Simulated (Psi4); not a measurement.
## Si$_{2}$PH$_{7}$: energy and gradient calculation

The run: energy and gradient calculation of Si$_{2}$PH$_{7}$, SMILES [SiH3]P[SiH3]. Method and program: r2SCAN/aug-cc-pVDZ, RKS (Psi4 1.11).

The geometry comes from this level: PBE0-D4/def2-TZVP.

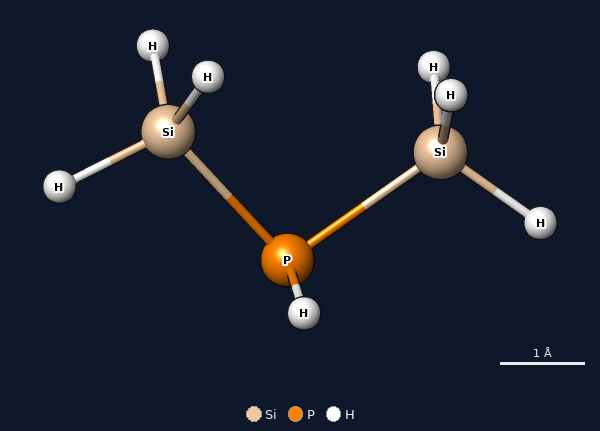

Fig. 1: The structure (ball-and-stick view, seen at a tilt). Bond lengths as drawn: H–P 1.42 Å, H–Si 1.49 Å and P–Si 2.25 Å.

Input file (calc.in)
```
memory 1600 MB

molecule {
  0 1
  Si    -1.293600     0.739000    -0.772200
  P     -0.480900    -1.286900    -0.226900
  Si     1.218600    -0.517700     1.031000
  H     -2.304600     0.574000    -1.848800
  H     -0.250300     1.695000    -1.230100
  H     -1.956000     1.292600     0.437500
  H      0.301300    -1.417200    -1.407700
  H      2.134200    -1.647000     1.338800
  H      0.636600    -0.003100     2.298000
  H      1.994800     0.571500     0.380300
  units angstrom
  symmetry c1
}

set {
  basis    aug-cc-pVDZ
  scf_type df
  guess    huckel
}

gradient('r2scan')
print_variables()
```

Machine: 1 thread of Intel Xeon @ 2.90GHz (Ice Lake), 16 GiB of memory available, shared host.

Launch command:
```bash
psi4 -i calc.in -o calc.out -n 1
```

The program's output
```
Psi4 1.11 release

gradient() will perform analytic gradient computation.

   => Loading Basis Set <=

    Name: AUG-CC-PVDZ
    Role: ORBITAL
    Keyword: BASIS

         ---------------------------------------------------------
                                   SCF
                              RKS Reference
                        1 Threads,   1525 MiB Core
         ---------------------------------------------------------

  ==> Geometry <==

    Molecular point group: c1
    Full point group: C1

    Geometry (in Angstrom), charge = 0, multiplicity = 1:

       Center              X                  Y                   Z               Mass
    ------------   -----------------  -----------------  -----------------  -----------------
         SI          -1.118745956961     1.085817105338    -0.774117716586    27.976926534650
         P           -0.306045956961    -0.940082894662    -0.228817716586    30.973761998420
         SI           1.393454043039    -0.170882894662     1.029082283414    27.976926534650
         H           -2.129745956961     0.920817105338    -1.850717716586     1.007825032230
         H           -0.075445956961     2.041817105338    -1.232017716586     1.007825032230
         H           -1.781145956961     1.639417105338     0.435582283414     1.007825032230
         H            0.476154043039    -1.070382894662    -1.409617716586     1.007825032230
         H            2.309054043039    -1.300182894662     1.336882283414     1.007825032230
         H            0.811454043039     0.343717105338     2.296082283414     1.007825032230
         H            2.169654043039     0.918317105338     0.378382283414     1.007825032230

  Running in c1 symmetry.

  Rotational constants: A =      0.27021  B =      0.08795  C =      0.07071 [cm^-1]
  Rotational constants: A =   8100.72261  B =   2636.61678  C =   2119.72464 [MHz]
  Nuclear repulsion =  200.890499752678608

  Charge       = 0
  Multiplicity = 1
  Electrons    = 50
  Nalpha       = 25
  Nbeta        = 25

  ==> Algorithm <==

  SCF Algorithm Type is DF.
  DIIS enabled.
  MOM disabled.
  Fractional occupation disabled.
  Guess Type is HUCKEL.
  Energy threshold   = 1.00e-08
  Density threshold  = 1.00e-08
  Integral threshold = 1.00e-12

  ==> Primary Basis <==

  Basis Set: AUG-CC-PVDZ
    Blend: AUG-CC-PVDZ
    Number of shells: 68
    Number of basis functions: 144
    Number of Cartesian functions: 150
    Spherical Harmonics?: true
    Max angular momentum: 2

  ==> DFT Potential <==

   => LibXC <=

    Version 7.1.2

   => Composite Functional: R2SCAN <=

    r2SCAN Meta-GGA XC Functional  (0.1021/acs.jpclett.0c02405)

    Deriv               =              1
    GGA                 =           TRUE
    Meta                =           TRUE

    Exchange Hybrid     =          FALSE
    MP2 Hybrid          =          FALSE

   => Exchange Functionals <=

    1.0000   XC_MGGA_X_R2SCAN

   => Correlation Functionals <=

    1.0000   XC_MGGA_C_R2SCAN

   => LibXC Density Thresholds  <==

    XC_MGGA_C_R2SCAN:  1.00E-15
    XC_MGGA_X_R2SCAN:  1.00E-11

   => Molecular Quadrature <=

    Radial Scheme          =       TREUTLER
    Pruning Scheme         =           NONE
    Nuclear Scheme         =       TREUTLER

    Blocking Scheme        =         OCTREE
    BS radius alpha        =              1
    Pruning alpha          =              1
    Radial Points          =             75
    Spherical Points       =            302
    Total Points           =         217968
    Total Blocks           =           1693
    Max Points             =            256
    Max Functions          =            144
    Weights Tolerance      =       1.00E-15

   => Loading Basis Set <=

    Name: (AUG-CC-PVDZ AUX)
    Role: JKFIT
    Keyword: DF_BASIS_SCF

  ==> Integral Setup <==

  DFHelper Memory: AOs need 0.100 GiB; user supplied 0.100 GiB.
  SCF_SUBTYPE=INCORE selected. In-core MEM_DF algorithm will be used.
  Using in-core AOs.

  ==> MemDFJK: Density-Fitted J/K Matrices <==

    J tasked:                   Yes
    K tasked:                    No
    wK tasked:                   No
    Memory [MiB]:               102
    Algorithm:                 Core
    Schwarz Cutoff:           1E-12
    Mask sparsity (%):       0.3665
    Fitting Condition:        1E-10

   => Auxiliary Basis Set <=

  Basis Set: (AUG-CC-PVDZ AUX)
    Blend: AUG-CC-PVDZ-JKFIT
    Number of shells: 204
    Number of basis functions: 608
    Number of Cartesian functions: 695
    Spherical Harmonics?: true
    Max angular momentum: 3

  Cached 33.4% of DFT collocation blocks in 0.715 [GiB].

  Minimum eigenvalue in the overlap matrix is 1.6751634028E-04.
  Reciprocal condition number of the overlap matrix is 1.5363883955E-05.
    Using symmetric orthogonalization.

  ==> Pre-Iterations <==

   -------------------------------------------------------
    Irrep   Nso     Nmo     Nalpha   Nbeta   Ndocc  Nsocc
   -------------------------------------------------------
     A        144     144      25      25      25       0
   -------------------------------------------------------
    Total     144     144      25      25      25       0
   -------------------------------------------------------

  ==> Iterations <==

                           Total Energy        Delta E     RMS |[F,P]|

   @DF-RKS iter   1:  -923.52471908138864   -9.23525e+02   8.99016e-03 DIIS/ADIIS
   @DF-RKS iter   2:  -924.13209741087235   -6.07378e-01   4.23229e-03 DIIS/ADIIS
   @DF-RKS iter   3:  -924.32914195874093   -1.97045e-01   2.70856e-03 DIIS/ADIIS
   @DF-RKS iter   4:  -924.44991597739079   -1.20774e-01   5.29562e-04 DIIS/ADIIS
   @DF-RKS iter   5:  -924.45395870073935   -4.04272e-03   2.21717e-04 DIIS/ADIIS
   @DF-RKS iter   6:  -924.45483486850344   -8.76168e-04   4.26999e-05 DIIS
   @DF-RKS iter   7:  -924.45486706666156   -3.21982e-05   6.71523e-06 DIIS
   @DF-RKS iter   8:  -924.45486770594732   -6.39286e-07   2.96682e-06 DIIS
   @DF-RKS iter   9:  -924.45486785943194   -1.53485e-07   7.85862e-07 DIIS
   @DF-RKS iter  10:  -924.45486787102391   -1.15920e-08   1.08213e-07 DIIS
   @DF-RKS iter  11:  -924.45486787124992   -2.26009e-10   1.66729e-08 DIIS
   @DF-RKS iter  12:  -924.45486787125662   -6.70752e-12   2.02937e-09 DIIS
  Energy and wave function converged.

  ==> Post-Iterations <==

   Electrons on quadrature grid:
      Ntotal   =   50.0001107036 ; deviation = 1.107e-04

    Orbital Energies [Eh]
    ---------------------

    Doubly Occupied:

       1A    -76.774617     2A    -65.856930     3A    -65.856917
       4A     -6.473755     5A     -5.222559     6A     -5.222546
       7A     -4.618534     8A     -4.617476     9A     -4.615091
      10A     -3.565169    11A     -3.565159    12A     -3.563869
      13A     -3.563860    14A     -3.563779    15A     -3.563770
      16A     -0.622522    17A     -0.509297    18A     -0.483067
      19A     -0.365352    20A     -0.344454    21A     -0.330426
      22A     -0.324576    23A     -0.313464    24A     -0.285960
      25A     -0.244766

    Virtual:

      26A     -0.018320    27A     -0.016521    28A     -0.011687
      29A     -0.010569    30A      0.010186    31A      0.023162
      32A      0.030099    33A      0.037587    34A      0.044734
      35A      0.049948    36A      0.050482    37A      0.065641
      38A      0.069358    39A      0.074764    40A      0.083904
      41A      0.086703    42A      0.090809    43A      0.103541
      44A      0.108993    45A      0.119014    46A      0.120530
      47A      0.129319    48A      0.134664    49A      0.138054
      50A      0.141181    51A      0.150907    52A      0.161449
      53A      0.162471    54A      0.178138    55A      0.188027
      56A      0.213443    57A      0.221789    58A      0.256574
      59A      0.261295    60A      0.264127    61A      0.274273
      62A      0.276399    63A      0.290388    64A      0.301768
      65A      0.312909    66A      0.315378    67A      0.319464
      68A      0.325513    69A      0.345076    70A      0.350975
      71A      0.358356    72A      0.376478    73A      0.395267
      74A      0.400246    75A      0.411690    76A      0.418957
      77A      0.427553    78A      0.435253    79A      0.447078
      80A      0.450809    81A      0.485535    82A      0.487206
      83A      0.488010    84A      0.496488    85A      0.520439
      86A      0.531115    87A      0.536568    88A      0.558498
      89A      0.559394    90A      0.561208    91A      0.574902
      92A      0.591725    93A      0.615512    94A      0.618730
      95A      0.651986    96A      0.664198    97A      0.667502
      98A      0.691109    99A      0.711137   100A      0.721763
     101A      0.739192   102A      0.740550   103A      0.780034
     104A      0.804689   105A      0.816845   106A      0.827748
     107A      0.846602   108A      0.864870   109A      0.866424
     110A      0.890177   111A      0.917290   112A      0.947754
     113A      0.974198   114A      0.986505   115A      1.096160
     116A      1.117741   117A      1.128689   118A      1.169997
     119A      1.186268   120A      1.224439   121A      1.305324
     122A      1.372018   123A      1.568764   124A      1.572569
     125A      1.618691   126A      1.656545   127A      1.713582
     128A      1.717749   129A      1.745226   130A      1.748938
     131A      1.812111   132A      1.817153   133A      1.840698
     134A      1.885848   135A      1.899011   136A      1.911778
     137A      1.933521   138A      1.952231   139A      1.969340
     140A      2.054056   141A      2.087380   142A      2.101197
     143A      2.112513   144A      2.124713

    Final Occupation by Irrep:
              A
    DOCC [    25 ]
    NA   [    25 ]
    NB   [    25 ]

  @DF-RKS Final Energy:  -924.45486787125662

   => Energetics <=

    Nuclear Repulsion Energy =            200.8904997526786076
    One-Electron Energy =               -1678.7103689290779585
    Two-Electron Energy =                 620.9359536819538334
    DFT Exchange-Correlation Energy =     -67.5709523768111211
    Empirical Dispersion Energy =           0.0000000000000000
    VV10 Nonlocal Energy =                  0.0000000000000000
    Total Energy =                       -924.4548678712566243

Computation Completed

Properties will be evaluated at   0.000000,   0.000000,   0.000000 [a0]

Properties computed using the SCF density matrix

 Multipole Moments:

 ------------------------------------------------------------------------------------
     Multipole            Electronic (a.u.)      Nuclear  (a.u.)        Total (a.u.)
 ------------------------------------------------------------------------------------

 L = 1.  Multiply by 2.5417464519 to convert [e a0] to [Debye]
 Dipole X            :         -1.7863679            1.9562486            0.1698806
 Dipole Y            :         -4.0084405            4.1599586            0.1515180
 Dipole Z            :         -0.3044985            0.1735036           -0.1309949
 Magnitude           :                                                    0.2626344

 ------------------------------------------------------------------------------------

	total time  =         40 seconds =       0.67 minutes

         ------------------------------------------------------------
                                   SCF GRAD
         ------------------------------------------------------------

  ==> Geometry <==

    Molecular point group: c1
    Full point group: C1

    Geometry (in Angstrom), charge = 0, multiplicity = 1:

       Center              X                  Y                   Z               Mass
    ------------   -----------------  -----------------  -----------------  -----------------
         SI          -1.118745956961     1.085817105338    -0.774117716586    27.976926534650
         P           -0.306045956961    -0.940082894662    -0.228817716586    30.973761998420
         SI           1.393454043039    -0.170882894662     1.029082283414    27.976926534650
         H           -2.129745956961     0.920817105338    -1.850717716586     1.007825032230
         H           -0.075445956961     2.041817105338    -1.232017716586     1.007825032230
         H           -1.781145956961     1.639417105338     0.435582283414     1.007825032230
         H            0.476154043039    -1.070382894662    -1.409617716586     1.007825032230
         H            2.309054043039    -1.300182894662     1.336882283414     1.007825032230
         H            0.811454043039     0.343717105338     2.296082283414     1.007825032230
         H            2.169654043039     0.918317105338     0.378382283414     1.007825032230

  Nuclear repulsion =  200.890499752678608

  ==> Basis Set <==

  Basis Set: AUG-CC-PVDZ
    Blend: AUG-CC-PVDZ
    Number of shells: 68
    Number of basis functions: 144
    Number of Cartesian functions: 150
    Spherical Harmonics?: true
    Max angular momentum: 2

  ==> DFJKGrad: Density-Fitted SCF Gradients <==

    Gradient:                    1
    J tasked:                  Yes
    K tasked:                   No
    wK tasked:                  No
    Integrals threads:           1
    Memory [MiB]:             1144
    Schwarz Cutoff:          1E-12
    Fitting Condition:       1E-10

   => Auxiliary Basis Set <=

  Basis Set: (AUG-CC-PVDZ AUX)
    Blend: AUG-CC-PVDZ-JKFIT
    Number of shells: 204
    Number of basis functions: 608
    Number of Cartesian functions: 695
    Spherical Harmonics?: true
    Max angular momentum: 3

  ==> DFT Potential <==

   => LibXC <=

    Version 7.1.2

   => Composite Functional: R2SCAN <=

    r2SCAN Meta-GGA XC Functional  (0.1021/acs.jpclett.0c02405)

    Deriv               =              1
    GGA                 =           TRUE
    Meta                =           TRUE

    Exchange Hybrid     =          FALSE
    MP2 Hybrid          =          FALSE

   => Exchange Functionals <=

    1.0000   XC_MGGA_X_R2SCAN

   => Correlation Functionals <=

    1.0000   XC_MGGA_C_R2SCAN

   => LibXC Density Thresholds  <==

    XC_MGGA_C_R2SCAN:  1.00E-15
    XC_MGGA_X_R2SCAN:  1.00E-11

   => Molecular Quadrature <=

    Radial Scheme          =       TREUTLER
    Pruning Scheme         =           NONE
    Nuclear Scheme         =       TREUTLER

    Blocking Scheme        =         OCTREE
    BS radius alpha        =              1
    Pruning alpha          =              1
    Radial Points          =             75
    Spherical Points       =            302
    Total Points           =         217968
    Total Blocks           =           1693
    Max Points             =            256
    Max Functions          =            144
    Weights Tolerance      =       1.00E-15

  -Total Gradient:
     Atom            X                  Y                   Z
    ------   -----------------  -----------------  -----------------
       1        0.001212785487    -0.001772005595     0.000814031577
       2        0.004949321528     0.005858049024    -0.002817435275
       3       -0.001825717370    -0.000277172892    -0.001366849974
       4        0.002580191870     0.000405284192     0.002662448228
       5       -0.002801335590    -0.002397768458     0.001210887776
       6        0.001654182548    -0.001360875033    -0.003017606492
       7       -0.003082731910     0.000620095080     0.004717267587
       8       -0.002279067566     0.002837835060    -0.000828312581
       9        0.001458014762    -0.001255834926    -0.003133095569
      10       -0.001963046044    -0.002793812115     0.001799379083

	total time  =          6 seconds =       0.10 minutes

  Variable Map:
  ----------------------------------------------------------------------------
  "CURRENT ENERGY"              =>    -924.454867871257
  "CURRENT REFERENCE ENERGY"    =>    -924.454867871257
  "DD SOLVATION ENERGY"         =>       0.000000000000
  "DFT FUNCTIONAL TOTAL ENERGY" =>    -924.454867871257
  "DFT TOTAL ENERGY"            =>    -924.454867871257
  "DFT VV10 ENERGY"             =>       0.000000000000
  "DFT XC ENERGY"               =>     -67.570952376811
  "GRID ELECTRONS ALPHA"        =>      25.000055351785
  "GRID ELECTRONS BETA"         =>      25.000055351785
  "GRID ELECTRONS TOTAL"        =>      50.000110703571
  "NUCLEAR REPULSION ENERGY"    =>     200.890499752679
  "ONE-ELECTRON ENERGY"         =>   -1678.710368929078
  "PCM POLARIZATION ENERGY"     =>       0.000000000000
  "PE ENERGY"                   =>       0.000000000000
  "SCF ITERATION ENERGY"        =>    -924.454867871257
  "SCF ITERATIONS"              =>      12.000000000000
  "SCF TOTAL ENERGY"            =>    -924.454867871257
  "TWO-ELECTRON ENERGY"         =>     620.935953681954
  "XC GRID RADIAL POINTS"       =>      75.000000000000
  "XC GRID SPHERICAL POINTS"    =>     302.000000000000
  "XC GRID TOTAL POINTS"        =>  217968.000000000000

  Array Variable Map:
  ----------------------------------------------------------------------------
  "CURRENT DIPOLE"              =>       0.169880641427 ... -0.130994861550 1 by 3
  "CURRENT GRADIENT"            =>       0.001212785487 ... 0.001799379083 10 by 3
  "DFT TOTAL GRADIENT"          =>       0.001212785487 ... 0.001799379083 10 by 3
  "SCF DIPOLE"                  =>       0.169880641427 ... -0.130994861550 1 by 3
  "SCF TOTAL ENERGIES"          =>    -923.524719081389 ... -924.454867871257 1 by 12
  "SCF TOTAL GRADIENT"          =>       0.001212785487 ... 0.001799379083 10 by 3

    Psi4 run time: 0:00:46.86
```

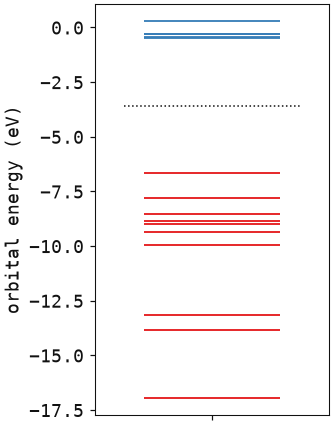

Fig. 2: Orbital energies near the frontier; the dotted line parts filled from empty levels, and levels within 0.02 eV of each other stand side by side. Highest filled −6.66 eV, lowest empty −0.50 eV, 6.16 eV apart.

Key numbers

```csv
quantity,value
outcome,converged
total energy,−924.454868 hartree
basis functions,144
largest force,0.420 eV/Å
HOMO,−6.66 eV
LUMO,−0.50 eV
dipole moment,0.67 D
wall time,48 s
peak memory,1.1 GiB
```
